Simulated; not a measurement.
## Ge5H2 (hydrogen-terminated (110) film, 5 layers): band gap by G0W0 on PBEsol

Aim: the quasiparticle gap of Ge5H2 (hydrogen-terminated (110) film, 5 layers), starting from PBEsol.

Main program and level: unnamed code; PBEsol, then G0W0 on it, plane waves, PAW.

### Step 1. The starting structure

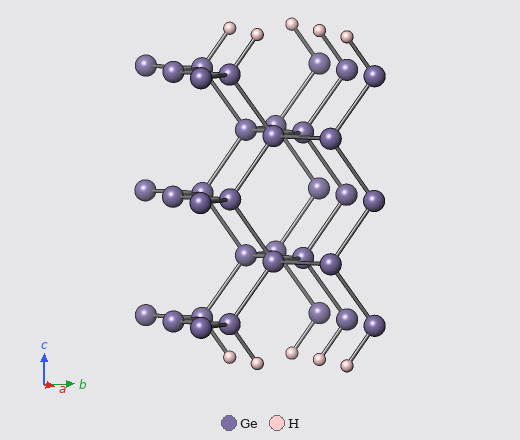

Start, viewed from the side, with the c axis up; germanium purple, hydrogen pink. 2×1×1 cells are drawn. Some periodic images of atoms are drawn too.

The cell holds 14 atoms: 10 Ge and 4 H. Cell: a = 4.001 Å, b = 5.658 Å, c = 44.200 Å, α = 90.0°, β = 90.0°, γ = 90.0°. It derives from Ge. Vacuum lies along c.

The structure was relaxed with PBEsol (ions only). The runs that relaxed it are not among those shown. The Coulomb interaction is cut off across the vacuum.

### Step 2. Bands along the symmetry lines

Levels along a band path, at the cheap level, show where the edges lie and whether the meshes to come will hold them.

This step: DFT, PBEsol, plane waves, PAW; PAW set soft_1.

Contents of input.yaml:

```yaml
crystal:
  lattice:
    - [4.000810168, 0.0, 0.0]
    - [0.0, 5.658, 0.0]
    - [0.0, 0.0, 44.2]
  atoms:
    - { symbol: Ge, position: [0.0, 0.0029421802, 0.4100844888] }
    - { symbol: Ge, position: [0.0, 0.7500327669, 0.4547781632] }
    - { symbol: Ge, position: [0.5, 0.4999672331, 0.4547781632] }
    - { symbol: Ge, position: [0.5, 0.2470578198, 0.4100844888] }
    - { symbol: Ge, position: [0.0, -0.0002244837, 0.5] }
    - { symbol: Ge, position: [0.0, 0.7500327669, 0.5452218368] }
    - { symbol: Ge, position: [0.5, 0.4999672331, 0.5452218368] }
    - { symbol: Ge, position: [0.5, 0.2502244837, 0.5] }
    - { symbol: Ge, position: [0.0, 0.0029421802, 0.5899155112] }
    - { symbol: Ge, position: [0.5, 0.2470578198, 0.5899155112] }
    - { symbol: H, position: [0.0, 0.8436833107, 0.381492143] }
    - { symbol: H, position: [0.5, 0.4063166893, 0.381492143] }
    - { symbol: H, position: [0.0, 0.8436833107, 0.618507857] }
    - { symbol: H, position: [0.5, 0.4063166893, 0.618507857] }
  periodic: [true, true, false]
kpoints:
  mp_grid: { grid: [6, 4, 1] }
  band_path:
    path: [[0, 0, 0], [0.5, 0, 0], [0.5, 0.5, 0], [0, 0.5, 0], [0, 0, 0]]
    npoints: 10
hamiltonian:
  xc: pbesol
  pseudopotentials: { kind: paw, paw: { folder: soft_1 }, xc_functional: pbe }
scf:
  occupations: { method: fermi_dirac, width: 0.02 }
  n_extra_bands: 8
output:
  eigenvalues: true
  write_density: true
  write_potential: true
  elf: true
  volumetric_format: npy
```

The run is started by

```sh
$ dft run input.yaml --threads 3 --pin off --max-ram 92160MiB --backend cuda --events-out ev --progress --plain --runs-dir out --devices 1 --max-vram 13GiB
```

Numbers of over 12 decimals in the logs are rounded to 6 here.

What it wrote:

```text
scf.n_extra_bands = 8 over 72 filled bands (N_el = 144.0): the run solves 80 bands
GPUs: using 1 of 1 available (devices: 1).
Engine: dft, x86_64-unknown-linux-gnu
Pseudopotentials: kind: paw
Pseudopotential: Ge, paw, valence charge 14, recommended cutoff 420 eV (normal), soft_1/Ge.paw
Pseudopotential: H, paw, valence charge 1, recommended cutoff 420 eV (normal), soft_1/H.paw
Functional definition: PBEsol
  exchange = pbesol_x
  correlation = pbesol_c
device memory: the entry about to start is reckoned to put 7.8 GiB on a device that reports 59.8 GiB free (of which the cap on the GPU budget leaves the run 13.0 GiB)
GPU FFT provider: cuFFT
GPU libraries: cuBLAS 13.8.2, cuFFT 12.4.0, cuSOLVER 12.3.4
Crystal: 14 atoms, lattice volume = 1000.537 Å³
Basis set: ecut = 420 eV, 19689 PW (Γ)
Bands: 80, of which v1, the nominal top of the filled ones, is band 72 counted from 1 (71 counted from 0)
Symmetry: 8 space group operations
Space group: Pmma (ITA 51), of the structure as read, at distance tolerance 1.0e-4 Å
k-points: 12 of 24
Non-local potential: Ge, projectors of the file, l = 0: 2, l = 1: 2, l = 2: 3, l = 3: 1
Non-local potential: H, projectors of the file, l = 0: 2, l = 1: 1
PAW form: soft (Blöchl's): semilocal exchange-correlation on the pseudo side does not see the compensation charge
PAW frozen core: Ge, regenerated for the run's functional, and the local potential with it (the file was generated under x = pbe(κ = 0.804, μ = 0.219515), c = pbe(β = 0.066725))
PAW one-centre angular grid: Ge, 590 points (default); XC on 64 Gauss nodes
PAW one-centre angular grid: H, 110 points (default); XC on 64 Gauss nodes
Initial density: superposition of atomic densities (neutral atoms: chi_scale 0, normalization atom)
Initial wavefunctions: pseudopotential atomic-orbital guess
GPU buffer pool allocated for 324000 grid points (all kernels)
GPU transforms: local potential and band sums: pruned to the plane-wave sphere, on 27×40×300
Functional: x = pbesol(κ = 0.804, μ = 0.123457), c = pbesol(β = 0.046)
SCF iter   1: F=—  HF=-42597.656528 eV  |F-HF|=—  |Δ(HF+E_count)|=         —  Δρ=2.37e-2  dr2=4.68e0  ethr=3.10e-3  ⟨swp⟩=9.4  Hψ=4353  notcnv=0
preconditioner: auto → Resta (q_TF=auto, 1.975 Å⁻¹)  ε∞=1.4  [insulator: Δε(μ)=0.777 eV  Ē_g=21.055 eV  σ=0.020 eV  W_gap=1.00  n_scr=134 (ndim 8)  ℏωp=14.1 eV  f_vac=0.709  D(μ)=0.00/eV (n_scr^D=0)  ε∞_Penn≈1.4  vacuum switching on, ρ_ref=3.2e-2 e/Å³]
SCF iter   2: F=—  HF=-42596.665606 eV  |F-HF|=—  |Δ(HF+E_count)|=   9.91e-1  Δρ=1.08e-2  dr2=9.74e-1  ethr=3.10e-3  ⟨swp⟩=2.7  Hψ=1390  notcnv=0  defer=33
SCF iter   3: F=—  HF=-42596.551811 eV  |F-HF|=—  |Δ(HF+E_count)|=   1.14e-1  Δρ=2.44e-3  dr2=6.19e-1  ethr=6.77e-4  ⟨swp⟩=4.0  Hψ=1434  notcnv=0  defer=34
SCF iter   4: F=—  HF=-42596.460313 eV  |F-HF|=—  |Δ(HF+E_count)|=   9.15e-2  Δρ=1.19e-3  dr2=2.12e-2  ethr=4.30e-4  ⟨swp⟩=3.6  Hψ=1504  notcnv=0  defer=34
SCF iter   5: F=—  HF=-42596.459141 eV  |F-HF|=—  |Δ(HF+E_count)|=   1.17e-3  Δρ=4.51e-4  dr2=1.03e-3  ethr=1.47e-5  ⟨swp⟩=3.2  Hψ=1380  notcnv=0  defer=34
SCF iter   6: F=—  HF=-42596.459389 eV  |F-HF|=—  |Δ(HF+E_count)|=   2.49e-4  Δρ=8.44e-5  dr2=6.35e-5  ethr=7.13e-7  ⟨swp⟩=3.4  Hψ=1627  notcnv=0  defer=34
SCF iter   7: F=—  HF=-42596.459651 eV  |F-HF|=—  |Δ(HF+E_count)|=   2.61e-4  Δρ=2.22e-5  dr2=7.44e-6  ethr=4.41e-8  ⟨swp⟩=3.0  Hψ=1970  notcnv=0  defer=34
SCF iter   8: F=—  HF=-42596.459651 eV  |F-HF|=—  |Δ(HF+E_count)|=   6.91e-7  Δρ=8.91e-6  dr2=6.50e-7  ethr=5.17e-9  ⟨swp⟩=3.5  Hψ=2002  notcnv=0  defer=34
SCF iter   9: F=-42596.459652 eV  HF=-42596.459652 eV  |F-HF|=4.28e-8  |Δ(HF+E_count)|=   7.14e-7  Δρ=2.63e-6  dr2=5.59e-8  ethr=6.94e-11  ⟨swp⟩=15.0  Hψ=3914  notcnv=0
SCF 1 converged in 9 iterations: F = -42596.459652 eV  dr2 = 5.59e-8
  greatest PAW one-centre occupation: 0.998 electrons in one spin orbital (limit 2), on the Ge atom at site 8 (counted from 0), in its partial waves of l = 2
device memory: the entry about to start is reckoned to put 6.0 GiB on a device that reports 59.2 GiB free (of which the cap on the GPU budget leaves the run 12.9 GiB)
NSCF: frozen V_eff on 41 k-points
WARN: The output density's exchange-correlation potential varies sharply where the density is thin. Do not read a vacuum level from v_tot or v_xc, or from such a field of the output density. On a cell that repeats whose density bears no net charge and no dipole along the vacuum's axis use v_es (v_loc + v_h of the components); under efield.dipole_correction with no amplitude use v_es + v_field, which holds any externa [...]
SCF converged after 9 iterations
Free energy (F): -42596.459652 eV
Harris-Foulkes:  -42596.459652 eV  (|F-HF|=4.28e-8)
Internal energy: -42596.459652 eV  (E = F + TS)
E sigma→0 (E₀):  -42596.459652 eV
Fermi energy:    -3.936472 eV
--- Per-component energies (eV) ---
  E_band       = -3309.364807
  E_kinetic    = 979.294875
  E_local      = -658699.760415  (includes V_loc(G=0)·N_el)
  E_nonlocal   = 2201.589491
  E_hartree    = 327916.672362
  E_xc         = -742.913088
  E_vxc        = -693.309300  (∫ρ·V_xc dr)
  E_paw        = -19732.274642  (= ΣΔE_a)
  E_vpaw       = -2930.537882  (= ΣTr[D̂ρ^β])
  E_aug_tail   = -0.003409  (compensation charges beyond the density's cutoff)
  E_ewald      = 305471.755797
  E_core_change = 9.179378  (= ΣΔE_core)
  E_smearing   = -0.000000  (= −TS)
  E_closure    = -0.000000  (closes the sum)
  Σ components = -42596.459652   (vs F -42596.459652, Δ=0.00e0)
--- Band table (eV; the first three rows and the last of 12) ---
  k-point 0: bands = [... 68 lower, -5.3086, -4.9460, -4.8243, -4.2758, -3.2608, -3.1014, -2.7575, -2.5023, ... 4 higher]
  k-point 1: bands = [... 68 lower, -5.5051, -5.2932, -5.1145, -4.9793, -3.2161, -3.1592, -2.9755, -2.6297, ... 4 higher]
  k-point 2: bands = [... 68 lower, -5.7719, -5.6899, -5.6898, -5.5534, -3.5971, -3.2780, -2.7285, -2.7016, ... 4 higher]
  k-point 11: bands = [... 68 lower, -6.3626, -6.3626, -5.9448, -5.9448, -2.9816, -2.9816, -1.2926, -1.2926, ... 4 higher]
```

Elapsed: 14 s, on 1 × NVIDIA H100 80GB HBM3 (shared by 6 runs) with 3 threads of AMD EPYC 7R13 (Zen 3), shared host; peak memory 1.4 GiB; 14 s of CPU time.

Numbers from this step:

```
filled bands                    : 72
gap                             : 0.6787 eV
valence top at                  : Γ
conduction bottom at            : Y
least direct gap                : 1.015 eV
cell height                     : 44.2 Å
thickness between outer atoms   : 10.48 Å
ionisation potential (top face) : 4.276 eV
electron affinity (top face)    : 3.597 eV
```

The gap is indirect, with the least direct gap 0.34 eV higher.

Electronic bands along the path, in eV, zero at the top of the highest nominally filled band:

```tsv
point	band 69	band 70	band 71	band 72	band 73	band 74	band 75	band 76
Γ	-1.03	-0.67	-0.55	0.00	1.02	1.17	1.52	1.77
X	-2.80	-2.80	-2.00	-2.00	1.26	1.26	1.46	1.46
S	-2.09	-2.09	-1.67	-1.67	1.29	1.29	2.98	2.98
Y	-1.50	-1.41	-1.41	-1.28	0.68	1.00	1.55	1.57
Γ	-1.03	-0.67	-0.55	0.00	1.02	1.17	1.52	1.77
```

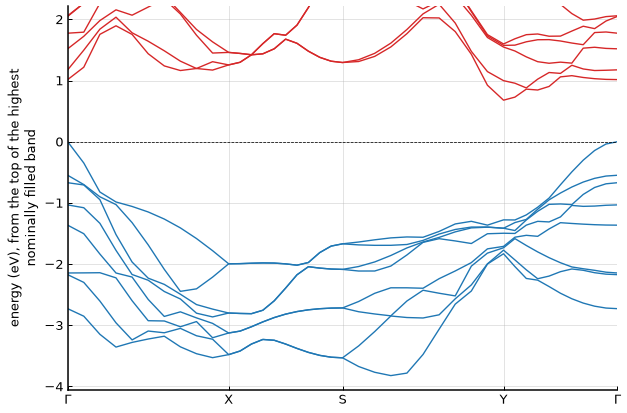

Electronic bands along the path; lines of filled and empty bands in two colours.

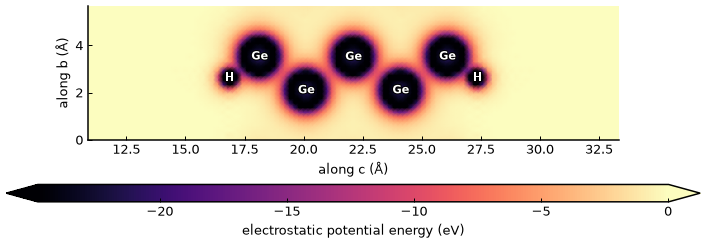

Electrostatic potential energy in the cb plane at fractional x = 0.000, with atoms of Ge and H within 0.2 Å of it. With pseudopotentials it is smooth inside the atoms' cores, unlike the true potential. The map starts off the cell's origin, so that atoms lie inside it. The far vacuum is left out of the map.

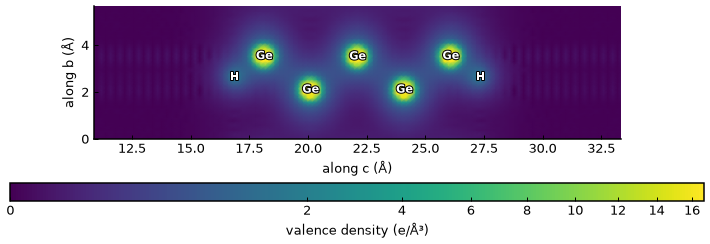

Valence density in the cb plane at fractional x = 0.000, with atoms of Ge and H within 0.2 Å of it. It is the smooth field of the valence electrons, not physical close to the nuclei. The map starts off the cell's origin, so that atoms lie inside it. The colour scale is stretched toward low values. The far vacuum is left out of the map.

### Step 3. G0W0 on the 4×4×1 mesh

G0W0 replaces the xc potential by the self-energy, built once from these orbitals. Only a window of levels is corrected, while the sums run over the empty bands that the input names. This step takes PAW set soft_1 files.

This step: G0W0 on PBEsol, plane waves, PAW; PAW set soft_1.

input.yaml: that of step 2 with these lines changed.

```diff
@@ -22,6 +22,3 @@
 kpoints:
-  mp_grid: { grid: [6, 4, 1] }
-  band_path:
-    path: [[0, 0, 0], [0.5, 0, 0], [0.5, 0.5, 0], [0, 0.5, 0], [0, 0, 0]]
-    npoints: 10
+  mp_grid: { grid: [4, 4, 1] }
 hamiltonian:
@@ -30,9 +27,9 @@
 scf:
-  occupations: { method: fermi_dirac, width: 0.02 }
-  n_extra_bands: 8
-output:
-  eigenvalues: true
-  write_density: true
-  write_potential: true
-  elf: true
-  volumetric_format: npy
+  occupations: { method: fixed }
+  convergence: { dr2_threshold: 1.0e-10 }
+gw:
+  n_empty_bands: 1475
+  ecut_chi: 75.0
+  qp_bands: [v4, c4]
+  qp_kpoints: band_edges
+  screening: { model: contour_deformation }
```

What it wrote:

```text
GPUs: using 1 of 1 available (devices: 1).
[...]
GPU FFT provider: cuFFT
GPU libraries: cuBLAS 13.8.2, cuFFT 12.4.0, cuSOLVER 12.3.4
Crystal: 14 atoms, lattice volume = 1000.537 Å³
Basis set: ecut = 420 eV, 19689 PW (Γ)
Bands: 87, of which v1, the nominal top of the filled ones, is band 72 counted from 1 (71 counted from 0)
Symmetry: 8 space group operations
[...]
k-points: 9 of 16
[...]
GPU buffer pool allocated for 324000 grid points (all kernels)
[...]
SCF iter   1: F=—  HF=-42597.480912 eV  |F-HF|=—  |Δ(HF+E_count)|=         —  Δρ=2.38e-2  dr2=4.70e0  ethr=3.10e-3  ⟨swp⟩=6.1  Hψ=2705  notcnv=0  defer=108
[...]
SCF iter  12: F=-42596.278973 eV  HF=-42596.278973 eV  |F-HF|=5.09e-11  |Δ(HF+E_count)|=  4.44e-10  Δρ=2.79e-8  dr2=9.21e-12  ethr=1.00e-12  ⟨swp⟩=17.6  Hψ=4229  notcnv=0
SCF 1 converged in 12 iterations: F = -42596.278973 eV  dr2 = 9.21e-12
[...]
NSCF: frozen V_eff on 9 k-points
the band table was solved once the SCF had ended and its energy, with any forces and stress, was formed, with the checks that follow a solve (3597 applications of the Hamiltonian). They found nothing against the state; the energy, forces and stress were not computed again (output.eigenvalues in the input reference)
[...]
WARN: eigensolver did not converge (k=4): 2 band(s) unlocked after 6 eigensolves, warm-restarted (20 sweeps on the last) at ethr=2.60e-11 eV (storage-precision floor; scheduled 1.00e-12 eV) (lowest unlocked band 1550, counted from 0; max residual 1.94e-4 eV among the unlocked bands, 1.94e-4 eV over every band; other slots of this pass that fall short are told together in one closing line; warning suppressed until the next SCF loop or pass starts)
G₀W₀ screening: q 1/9
[... further progress lines ...]
SCF converged after 12 iterations
Free energy (F): -42596.278973 eV
[...]
Internal energy: -42596.278973 eV  (E = F + TS)
E sigma→0 (E₀):  -42596.278973 eV
Fermi energy:    -4.257446 eV
[...]
--- Band table (eV; the first three rows and the last of 9) ---
  k-point 0: bands = [... 68 lower, -5.2965, -4.9338, -4.8083, -4.2574, -3.2486, -3.0894, -2.7481, -2.4913, ... 11 higher]
  k-point 1: bands = [... 68 lower, -5.4924, -5.2806, -5.0985, -4.9613, -3.2060, -3.1480, -2.9634, -2.6203, ... 11 higher]
  k-point 2: bands = [... 68 lower, -5.7586, -5.6765, -5.6723, -5.5372, -3.5868, -3.2669, -2.7203, -2.6905, ... 11 higher]
  k-point 8: bands = [... 68 lower, -6.3502, -6.3502, -5.9303, -5.9303, -2.9665, -2.9665, -1.2790, -1.2790, ... 11 higher]
  ° read free of the cell's end (the report's vacuum.weakly_bound_levels)
--- G₀W₀: contour deformation, 7 samples at zero and on the imaginary axis and 1 off it, 16 q-points, 1475 empty bands' worth ---
  eigenvalues of the whole cell's RPA ε∞ on this k-mesh (on a slab, of 1 + 4πα/V) = 1.2291, 3.6359, 8.2362; static W/v taken at q = 0 is 0.370119
  band pass: the eigensolver left bands unlocked in 1 slot; of largest residual, k=4: 1 band unlocked, the lowest band 1551 (counted from 1), max residual 1.94e-4 eV over all its bands; `*` marks the rows of those k-points, and any row can be off: every row's sums read bands of every k-point
  bands read: the sum over 1547 bands ends inside a degenerate multiplet in 3 slots, whose members it reads at an even weight; the widest, k=6: bands 1547 to 1548 (counted from 1) at 1/2 each
  gw.qp_kpoints: band_edges: 5 of 9 stored k-points solved, in 1 pass; an edge of the gap read off the rows below is read off those points alone
    valence top: of the k-points left out ik 4 came nearest to being solved in a further pass, in band 72 (counted from 1, as in the quasiparticle table): it holds the edge there only if its correction is more favourable than any solved in that band by at least 1.107 eV; those differ by 0.081 eV
    conduction bottom: of the k-points left out ik 3 came nearest to being solved in a further pass, in band 73 (counted from 1, as in the quasiparticle table): it holds the edge there only if its correction is more favourable than any solved in that band by at least 0.550 eV; those differ by 0.245 eV
    ik  band        ε_KS         Σx   Σc(E_QP)       V_xc       Z   E_QP_lin       E_QP  E_QP is
     0    69     -5.2965   -15.4405     1.1583   -13.9101  0.7324    -5.6739    -5.6686  root
     0    70     -4.9338   -14.5140     0.7107   -13.4865  0.7397    -5.2540    -5.2506  root
     0    71     -4.8083   -15.5018     1.0450   -14.0764  0.7341    -5.1940    -5.1886  root
     0    72     -4.2574   -15.5750     0.8279   -14.4129  0.7416    -4.5955    -4.5915  root
     0    73     -3.2486    -7.3568    -3.6765   -11.2954  0.7475    -2.9841    -2.9866  root
     0    74     -3.0894   -11.7831    -3.4536   -15.8633  0.7405    -2.4436    -2.4628  root
     0    75     -2.7481    -7.6655    -3.7643   -11.7742  0.7404    -2.3989    -2.4037  root
     0    76     -2.4913    -6.4132    -3.5410   -10.1782  0.7530    -2.2655    -2.2674  root
     1    69     -5.4924   -15.3952     1.0080   -14.0633  0.7335    -5.8201    -5.8162  root
     1    70     -5.2806   -14.7594     0.9481   -13.4741  0.7358    -5.6219    -5.6178  root
     1    71     -5.0985   -15.4230     1.1446   -13.8888  0.7321    -5.4941    -5.4881  root
     1    72     -4.9613   -15.1910     1.0194   -13.8144  0.7343    -5.3227    -5.3184  root
     1    73     -3.2060    -9.7809    -3.4850   -13.7566  0.7448    -2.7053    -2.7153  root
     1    74     -3.1480    -7.7544    -3.5653   -11.6026  0.7461    -2.8621    -2.8652  root
     1    75     -2.9634    -9.6835    -3.4779   -13.5744  0.7434    -2.5438    -2.5504  root
     1    76     -2.6203    -8.1020    -3.7614   -12.2360  0.7368    -2.2421    -2.2478  root
     2    69     -5.7586   -15.3548     1.4105   -13.4862  0.7199    -6.2260    -6.2166  root
     2    70     -5.6765   -14.9920     1.1372   -13.4840  0.7321    -6.0527    -6.0473  root
     2    71     -5.6723   -15.2737     1.3658   -13.5252  0.7285    -6.0612    -6.0550  root
     2    72     -5.5372   -15.4386     1.3408   -13.6825  0.7277    -5.9594    -5.9524  root
     2    73     -3.5868    -9.6568    -3.3688   -13.4832  0.7478    -3.1206    -3.1291  root
     2    74     -3.2669   -10.0377    -3.2963   -13.7272  0.7435    -2.8680    -2.8737  root
     2    75     -2.7203    -8.8624    -3.5486   -12.8669  0.7390    -2.2545    -2.2644  root
     2    76     -2.6905    -7.7824    -3.6240   -11.6937  0.7419    -2.3997    -2.4032  root
     6    69     -7.0621   -14.8450     1.7695   -12.6353  0.7125    -7.5124    -7.5023  root
     6    70     -7.0621   -14.8450     1.7695   -12.6353  0.7125    -7.5124    -7.5023  root
     6    71     -6.2582   -14.9007     1.4612   -13.0241  0.7236    -6.6809    -6.6737  root
     6    72     -6.2582   -14.9007     1.4612   -13.0241  0.7236    -6.6809    -6.6737  root
     6    73     -3.0075    -7.1965    -3.5379   -10.9797  0.7514    -2.7602    -2.7622  root
     6    74     -3.0075    -7.1965    -3.5379   -10.9797  0.7514    -2.7602    -2.7622  root
     6    75     -2.8030    -7.5805    -3.5704   -11.3977  0.7487    -2.5541    -2.5562  root
     6    76     -2.8030    -7.5805    -3.5704   -11.3977  0.7487    -2.5541    -2.5562  root
     8    69     -6.3502   -15.0256     1.5503   -13.0449  0.7207    -6.7882    -6.7805  root
     8    70     -6.3502   -15.0256     1.5503   -13.0449  0.7207    -6.7882    -6.7805  root
     8    71     -5.9303   -14.8913     1.2386   -13.2699  0.7303    -6.3190    -6.3130  root
     8    72     -5.9303   -14.8913     1.2386   -13.2699  0.7303    -6.3190    -6.3130  root
     8    73     -2.9665    -9.6599    -3.4444   -13.5332  0.7444    -2.5307    -2.5377  root
     8    74     -2.9665    -9.6599    -3.4444   -13.5332  0.7444    -2.5307    -2.5377  root
     8    75     -1.2790    -8.6362    -4.1004   -13.2222  0.7305    -0.7827    -0.7934  root
     8    76     -1.2790    -8.6362    -4.1004   -13.2222  0.7305    -0.7827    -0.7934  root
```

Elapsed: 1.9 min, on 1 × NVIDIA H100 80GB HBM3 (shared by 6 runs) with 3 threads; peak memory 9.3 GiB; 2.9 min of CPU time.

This step gave:

```yaml
bands_summed: 1547
plane_waves_in_the_screening_matrix: 1437
q_points_in_the_mesh: 16
g0w0_gap_on_the_mesh: 1.462 eV
k_of_the_valence_top: 0, 0, 0
k_of_the_conduction_bottom: 0, -0.5, 0
starting_gap_on_the_mesh: 0.6707 eV
z_at_the_valence_top: 0.7416
z_at_the_conduction_bottom: 0.7478
least_direct_g0w0_gap_on_the_computed_points: 1.605 eV
```

The gap on the mesh goes from 0.67 eV to 1.46 eV, a correction of +0.79 eV. Between the two edge states, bare exchange in place of the xc potential would open the gap by 4.99 eV, and correlation takes back 4.20 eV.

Limits: finite bands, cutoff and mesh; coarse mesh for a sheet; no spin-orbit coupling. v1 is the top filled band, c1 the lowest empty one. Levels before and after the correction, in eV, zero at the valence-band top of each column:

```tsv
	conduction bottom	valence top
Kohn-Sham	0.67	0.00
G0W0	1.46	0.00
```

```tsv
	level	occupation	energy (eV)
Kohn-Sham	Γ v3	2	-0.676
Kohn-Sham	Γ v2	2	-0.551
Kohn-Sham	Γ v1	2	0.000
Kohn-Sham	Γ c1	0	1.009
Kohn-Sham	Γ c2	0	1.168
Kohn-Sham	Γ c3	0	1.509
Kohn-Sham	(0 -0.5 0) v3	2	-1.419
Kohn-Sham	(0 -0.5 0) v2	2	-1.415
Kohn-Sham	(0 -0.5 0) v1	2	-1.280
Kohn-Sham	(0 -0.5 0) c1	0	0.671
Kohn-Sham	(0 -0.5 0) c2	0	0.991
Kohn-Sham	(0 -0.5 0) c3	0	1.537
G0W0	Γ v3	2	-0.659
G0W0	Γ v2	2	-0.597
G0W0	Γ v1	2	0.000
G0W0	Γ c1	0	1.605
G0W0	Γ c2	0	2.129
G0W0	Γ c3	0	2.188
G0W0	(0 -0.5 0) v3	2	-1.456
G0W0	(0 -0.5 0) v2	2	-1.463
G0W0	(0 -0.5 0) v1	2	-1.361
G0W0	(0 -0.5 0) c1	0	1.462
G0W0	(0 -0.5 0) c2	0	1.718
G0W0	(0 -0.5 0) c3	0	2.327
```

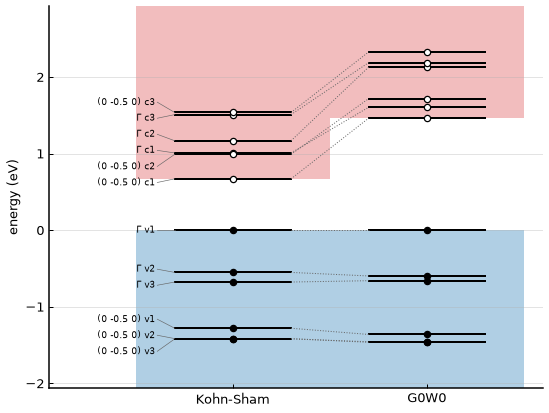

Levels before and after the correction. Shaded: valence and conduction bands. Filled marks are occupied levels, open marks empty ones.

The parts of the quasiparticle energy at the two band edges (eV; QP = start + Σx + Σc − Vxc):

```tsv
run	edge	start	Σx	Σc	Vxc	Z	QP
G0W0	valence top	-4.26	-15.57	0.83	-14.41	0.74	-4.59
G0W0	conduction bottom	-3.59	-9.66	-3.37	-13.48	0.75	-3.13
```

(Part 1 of 2 ends here.)

[Paths, hosts, dates, memory and timing lines, banners, echoed tables and standing remarks are left out of the program output.]

[Logs are printed without paths, hosts, clocks, repeated set-up lines and the standing remarks that a program may print on its own settings, such as how far it seeks lower states.]

[Runs of the session that timed out or met a known fault of the program may be left out.]

[Cells called generated may have been cut or substituted from an entry of the Crystallography Open Database or the Materials Project.]

[Hosts, paths, dates, database ids (printed as entryN), source tags and the programs' standing remarks are cut or masked in the printed files.]
